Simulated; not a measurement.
# States layer by layer in 1T-PbBrI bilayer, like faces together

The density of states of 1T-PbBrI bilayer, like faces together, projected onto the atoms of each layer (PBE-D4, 12 × 12 k-points in the plane). Symbols along the top name the layers, the dashed line is the valence edge. The brightest or darkest 1 % of values share one colour.

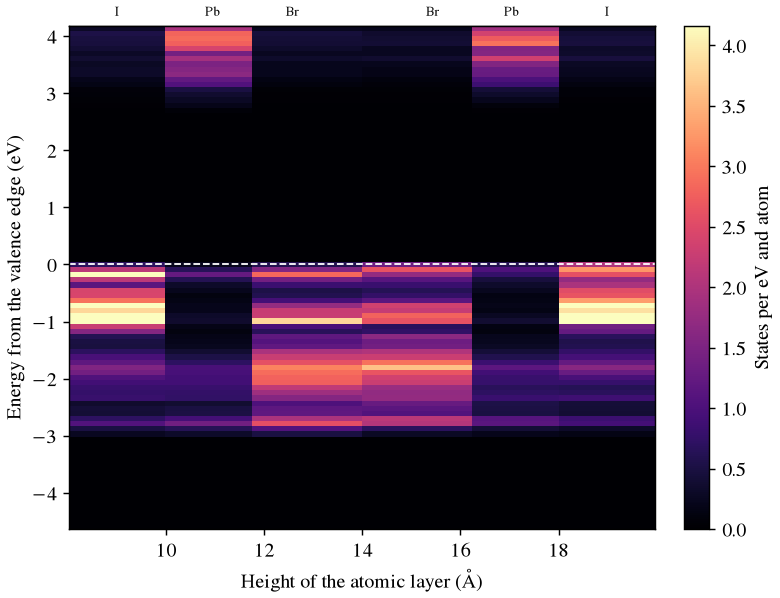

On this mesh of k-points the gap is 2.67 eV, and no layer has states in it. In the top 1 eV of the valence band the I layers at 9.0 and 19.0 Å have the most states per atom (3.26 per eV), in the lowest 1 eV of the conduction band the Pb layer at 10.9 Å (0.94). Only some of the empty bands were computed, so the map stops below the last of them and may lack states near its top. Spin–orbit coupling is left out. Whether such a sheet can be made isn't tested here.

The run (SCF, bands and DOS, PBE-D4, PbIBr, 6 atoms, k-mesh 12×12×1, cutoff 420 eV) took 36 s on 4 threads of Arm Neoverse V1, shared host.
